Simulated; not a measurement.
# C₂H₅AlBCl with the probe Na+: a probe moved round a molecule, part 2 of 2

Aim: map the energy of C₂H₅AlBCl (SMILES C[B]1[CH2][Al]1[Cl]) with the probe Na+ over two coordinates, and find its wells, ridges and stiffness.

RKS PBE0-D4/def2-SVP. Earlier steps stand in the parts before.

## 6. Point (6.12 Å, −2.04 Å)

input.yaml reads:

```yaml
crystal:
  periodic: [false, false, false]
  atoms:
    - { symbol: C, position_ang: [2.506425, 0.54967, 0.000631] }
    - { symbol: B, position_ang: [1.029881, 0.048507, -0.000827] }
    - { symbol: C, position_ang: [0.355305, -1.259696, 0.000169] }
    - { symbol: Al, position_ang: [-0.902193, 0.477891, -0.000337] }
    - { symbol: Cl, position_ang: [-2.989417, 0.183628, 0.000365] }
    - { symbol: H, position_ang: [3.21431, -0.296088, 0.001787] }
    - { symbol: H, position_ang: [2.721027, 1.170788, -0.883392] }
    - { symbol: H, position_ang: [2.719184, 1.171742, 0.884411] }
    - { symbol: H, position_ang: [-0.72731, -1.520692, -0.001688] }
    - { symbol: H, position_ang: [0.910919, -2.210612, 0.002225] }
    - { symbol: Na, position_ang: [6.12, -2.04, 0.0] }
total_charge: 1
basis:
  gaussian: { orbitals: def2-SVP }
hamiltonian:
  xc: pbe0
  dispersion: d4
output:
  forces: true
```

Run with:

```sh
$ dft run input.yaml --threads 1 --pin off --max-ram 2560MiB --backend cpu --events-out ev --progress --plain --runs-dir out
```

Log:

```text
Warning: RAYON_NUM_THREADS=1 ignored (pool sized by the plan → 1); use --threads N
Engine: dft, x86_64-unknown-linux-gnu
Functional definition: PBE0
  parameter a = 0.25
  parameter kappa = 0.804
  parameter beta = 0.06672455060314922
  exchange = (1 - a)*pbe_x(kappa = kappa, mu = beta*pi^2/3) + a*exact_x
  correlation = pbe_c(beta = beta)
1151 factors; integrals over basis functions are off by at most 1.6e-3 eV
mean field evaluation 1: about -26322.1060 eV, gradient 7.8e1 eV
mean field evaluation 2: about -26230.3364 eV, gradient 1.5e2 eV
mean field evaluation 4: about -26338.9130 eV, gradient 1.2e1 eV
mean field evaluation 8: about -26339.3410 eV, gradient 3.5e-1 eV
mean field evaluation 16: about -26339.5165 eV, gradient 9.6e-4 eV
mean field -26339.51648353 eV, -967.9593772041 hartree, gradient 1.9e-5 eV, S^2 0.000000; 0 other end points of the search recorded, 0 dependent functions left out
the calculation of the forces begins
reference -26339.51653964 eV, -967.9593792664 hartree; 31, 31 occupied and 87, 87 virtual orbitals, 1151 factors
Total energy: -26339.72571558 eV, -967.9670663402 hartree
Atom 0 at     2.506425     0.549670     0.000631 Å, force     0.055247     0.208873    -0.000979 eV/Å
Atom 1 at     1.029881     0.048507    -0.000827 Å, force    -0.477097    -0.082564     0.000290 eV/Å
Atom 2 at     0.355305    -1.259696     0.000169 Å, force     0.302447     0.032606     0.000054 eV/Å
Atom 3 at    -0.902193     0.477891    -0.000337 Å, force    -0.223299     0.033973    -0.000146 eV/Å
Atom 4 at    -2.989417     0.183628     0.000365 Å, force     0.302329     0.067909    -0.000177 eV/Å
Atom 5 at     3.214310    -0.296088     0.001787 Å, force     0.176447    -0.237110     0.000600 eV/Å
Atom 6 at     2.721027     1.170788    -0.883392 Å, force     0.005222    -0.007157    -0.001952 eV/Å
Atom 7 at     2.719184     1.171742     0.884411 Å, force     0.005283    -0.007317     0.002251 eV/Å
Atom 8 at    -0.727310    -1.520692    -0.001688 Å, force     0.032123    -0.019675     0.000257 eV/Å
Atom 9 at     0.910919    -2.210612     0.002225 Å, force    -0.051090    -0.070313    -0.000193 eV/Å
Atom 10 at     6.120000    -2.040000     0.000000 Å, force    -0.127609     0.080776    -0.000004 eV/Å
Dipole moment:     5.135035    -1.536426     0.000211 e Å
```

Wall time 2.7 s (1 thread of AMD EPYC 9R45 (Zen 5), shared host); peak memory 0.27 GiB.

Energy on the map's scale: −0.18 eV.

## 7. Energy over the grid

258 points were computed, and 99 have no value (skipped by design, atoms too close, or no result). Energies in eV, from molecule and probe far apart, each relaxed in its own basis (no counterpoise correction); the table lists every other line.

```tsv
y of the probe's Na atom (Å) ↓, x of the probe's Na atom (Å) →	−6.80	−5.44	−4.08	−2.72	−1.36	0.00	1.36	2.72	4.08	5.44	6.80
5.44	−0.03	−0.05	−0.06	−0.06	−0.07	−0.09	−0.10	−0.09	−0.07	−0.04	−0.02
4.08	−0.09	−0.16	−0.25	−0.26	−0.27	−0.37	−0.40	−0.34	−0.24	−0.12	−0.05
2.72	−0.19	−0.43	−0.59	−0.28	–	0.14	−0.68	0.07	−0.43	−0.29	−0.10
1.36	−0.31	−0.67	–	–	–	–	–	–	–	−0.49	−0.16
0.00	−0.35	−0.62	–	–	–	–	–	–	–	−0.43	−0.18
−1.36	−0.28	−0.63	–	–	–	–	–	–	–	−0.36	−0.14
−2.72	−0.16	−0.36	−0.54	−0.45	–	–	–	−0.44	−0.40	−0.20	−0.08
−4.08	−0.07	−0.13	−0.19	−0.22	−0.30	−0.31	−0.28	−0.33	−0.18	−0.09	−0.04
−5.44	−0.03	−0.04	−0.05	−0.06	−0.09	−0.15	−0.16	−0.11	−0.07	−0.04	−0.02
```

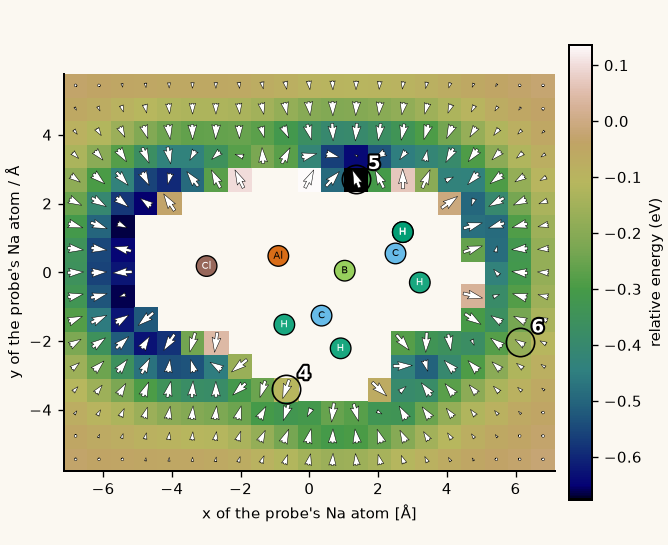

The map; numbers mark the steps of this session that print a point's run. The picture shows one coloured cell a grid point, arrows along the force (downhill), longer where it is stronger, labelled circles for the molecule's atoms, projected on the plane, blanks where no value was computed.

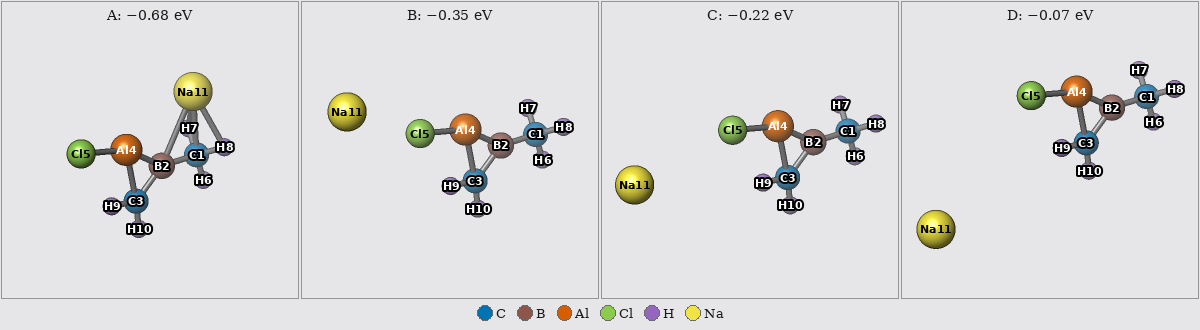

Structures on the grid, at one scale: A at (1.36 Å, 2.72 Å); B at (−6.80 Å, 0.68 Å); C at (−6.80 Å, −2.04 Å); D at (−5.44 Å, −4.76 Å).

On the same grid, charge on the probe (e):

```csv
"y of the probe's Na atom (Å) ↓, x of the probe's Na atom (Å) →",−6.80,−5.44,−4.08,−2.72,−1.36,0.00,1.36,2.72,4.08,5.44,6.80
5.44,1.00,1.00,0.99,0.99,0.98,0.98,0.98,0.99,0.99,1.00,1.00
4.08,0.99,0.98,0.95,0.92,0.89,0.89,0.91,0.93,0.96,0.99,1.00
2.72,0.98,0.92,0.84,0.79,–,0.93,0.76,0.85,0.84,0.94,0.99
1.36,0.96,0.86,–,–,–,–,–,–,–,0.87,0.98
0.00,0.95,0.86,–,–,–,–,–,–,–,0.87,0.97
−1.36,0.96,0.87,–,–,–,–,–,–,–,0.93,0.98
−2.72,0.98,0.94,0.87,0.83,–,–,–,0.88,0.93,0.97,0.99
−4.08,1.00,0.98,0.97,0.95,0.90,0.86,0.94,0.94,0.97,0.99,1.00
−5.44,1.00,1.00,0.99,0.99,0.98,0.96,0.96,0.98,0.99,1.00,1.00
```

## 8. Results

The summary covers parts 1 to 2.

| quantity | value |
| --- | --- |
| lowest point | (1.36 Å, 2.72 Å) [nearest 2 H at 2.24 Å], −0.68 eV |
| highest computed point (blank points may lie higher) | (0.00 Å, 2.72 Å), 0.81 eV above the lowest |
| charge on the probe (e) | 0.76 at (1.36 Å, 2.72 Å) to 1.00 at (6.80 Å, −5.44 Å); 0.76 at the lowest point |
| time for the whole task | 13 min on 1 thread, shared host |

In words: The lowest computed point is at (1.36 Å, 2.72 Å) [nearest 2 H at 2.24 Å], −0.68 eV from molecule and probe far apart, each relaxed in its own basis (no counterpoise correction). The grid is coarse, so the lowest point of the scanned range may lie between grid points; coordinates that were held can hide deeper minima. The highest computed point, (0.00 Å, 2.72 Å) [nearest 1 Al at 2.42 Å], lies 0.81 eV above the lowest. Between some neighbouring points the energy changes steeply, from close contacts of the rigid frames or a change of state; the map doesn't tell which. No counterpoise correction was made, so wells between separate parts tend to come out somewhat too deep.
